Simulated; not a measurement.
## 1T-TiSSe bilayer, AB: dipole of the cell against applied field, fitted and tested on a withheld row

System: 1T-TiSSe bilayer, AB, 2 Se, 2 Ti and 2 S in the cell. Cell as run: a = 3.438, b = 3.438, c = 27.059 Å, angles 90.0, 90.0, 120.0°, 6 atoms. From the study “1T-TiSSe bilayer (AB) in a perpendicular field”.

Method: plane-wave DFT, PBE-D4, built-in PAW; response to a field along the normal, atoms held. The program's warnings: xc potential rough in thin density. There is no gap over 0.03 eV, with or without the field. The main runs have no spin polarisation; a magnetic state could lie lower and would change these results. The field series itself is without spin-orbit coupling.

Computed values, one withheld:

| applied field (V/Å) | dipole of the cell (e·Å) |
| --- | --- |
| -0.2 | ? |
| -0.1 | -0.0673 |
| 0 | -0.0048 |
| 0.1 | 0.0577 |
| 0.2 | 0.1201 |
| 0.35 | 0.2139 |

What dipole of the cell should the row at applied field = -0.2 V/Å hold? Fit a suitable law to the other rows.

**Law.** In a weak field the induced dipole is proportional to the field, so the points should lie on a straight line whose intercept is the permanent dipole. In symbols, p = c0 + c1 F, with dipole of the cell in e·Å.

**Fit.** Least squares on 5 rows: the means are 0.11 for F and 0.06392 for the value; the sums about the means are Sxx = 0.122 and Sxy = 0.076229. So c1 = Sxy/Sxx = 0.624828 and c0 = 0.06392 − c1 × 0.11 = -0.0048111.

| applied field (V/Å) | computed | fit | computed − fit |
| --- | --- | --- | --- |
| -0.1 | -0.0673 | -0.06729 | -0.00001 |
| 0 | -0.0048 | -0.00481 | 0.00001 |
| 0.1 | 0.0577 | 0.05767 | 0.00003 |
| 0.2 | 0.1201 | 0.12015 | -0.00005 |
| 0.35 | 0.2139 | 0.21388 | 0.00002 |

The slope, 0.625 e Å²/V, is the response of the cell; times 14.40 eV Å it is a polarisability volume α of 9 Å³. Over the cell's area of 10.24 Å², 4πα/A = 11 Å, which in a slab model is d (1 − 1/ε).

**Prediction.** At applied field = -0.2 V/Å the law predicts -0.12978 e·Å. The computed value is -0.1297 e·Å, 0.00008 above the prediction (0.1 % of it). The row lies beyond the fitted rows, so this is an extrapolation. The miss is 2.6 times the rms residual of the fit, 0.00003.

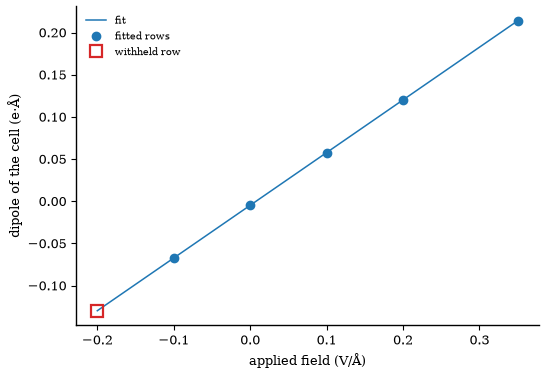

The rows, the fitted law and the withheld row.

Measured cost of this study's runs, whether or not they are used above (PBE-D4, TiSeS, 6 atoms, k-mesh 18×18×1, cutoff 420 eV), all on 4 threads of Intel Xeon Platinum 8488C (Sapphire Rapids), shared host:

| run | runs | wall time |
| --- | --- | --- |
| SCF, bands and DOS | 2 | 27 to 29 s each |
| SCF and bands | 4 | 11 to 14 s each |

[Hosts, paths, dates, database ids (printed as entryN), source tags and the programs' standing remarks are cut or masked in the printed files.]

[Maps of the electrostatic potential energy from the program leave out the sawtooth potential of an applied field or a dipole correction, so their vacuum need not be flat; planar profiles and work functions include it.]
